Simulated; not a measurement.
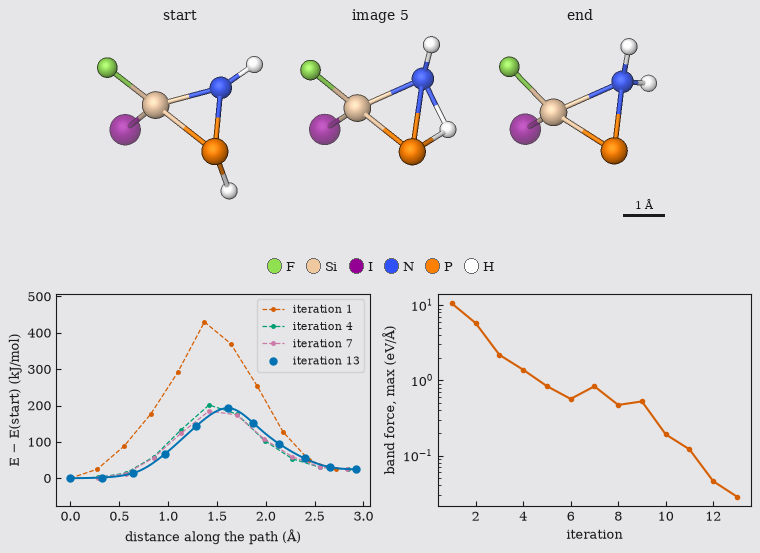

A nudged-elastic-band calculation for SiPNH2IF. Images are numbered from 0 (start) to 10 (end). The plot follows the band through its iterations. A ball-and-stick model, seen at a tilt.

Method: RKS B3LYP-D4/def2-SVP. Settings: 9 movable images; climbing image; force threshold 0.03 eV/Å; iteration limit 60; starting path through a guess of the saddle point.

> Did the band converge, and can the barrier be trusted?

The result is final at these settings. The band converged in 13 iterations. The largest component of the band force went from 11 to 0.028 eV/Å. The climbing image converged on the top of the path. Its vibrational analysis gives one imaginary mode (1590i cm⁻¹), as a transition state must have. The first iteration put the highest image at 430.0 kJ/mol. Forward barrier 192.9 kJ/mol, backward barrier 168.4 kJ/mol, with image 5 at the top; the reaction energy is +24.5 kJ/mol.

The run took 4.1 min on 2 threads of Intel(R) Xeon(R) 6975P-C (Granite Rapids), with other jobs on the host, peak memory 0.26 GiB.
